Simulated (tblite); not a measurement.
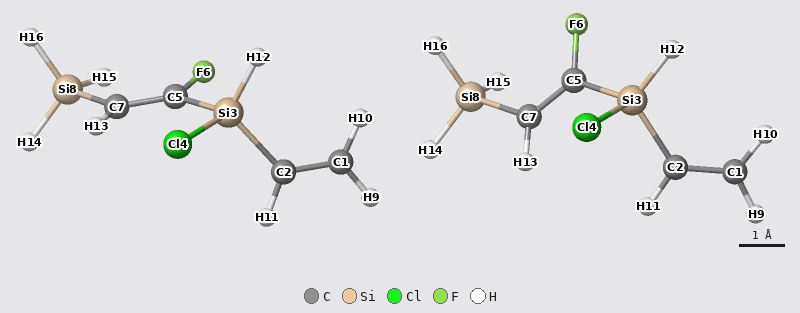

Two geometries of C4H8ClFSi2, drawn at one scale. One is the start of a relaxation, the other its converged end. Style: ball-and-stick. Shown at a tilt.

All numbers below come from tblite, GFN2-xTB geometry optimisation, gas phase. 

> Which of the two is the end point?

The left one is the relaxed one. Over 155 geometry steps the energy falls by 0.263 eV. The largest move after the best rigid fit is that of F6, 1.39 Å. Largest moves by element: F 1.39 Å, H 1.26 Å, Cl 0.43 Å, C 0.42 Å, Si 0.32 Å. Near-neighbour distances that change, for instance: Si3–C5 1.833 → 1.903 Å, C2–Si3 1.833 → 1.883 Å, C7–Si8 1.836 → 1.887 Å, Si3–Cl4 2.062 → 2.026 Å. Bond angles that change, for instance: C2–Si3–Cl4 102.5° → 109.2°, C5–C7–H13 121.1° → 115.7°, C2–Si3–C5 114.2° → 109.1°. Among other motions, groups turn about Si3–C5 by about 55°, C7–Si8 by about 45°.

Run time: the GFN2-xTB geometry optimisation behind this (16 atoms in its input) took 2.3 s on one thread of Arm Neoverse N1, with a peak memory of 0.18 GiB. The host was shared, so the time is rough.
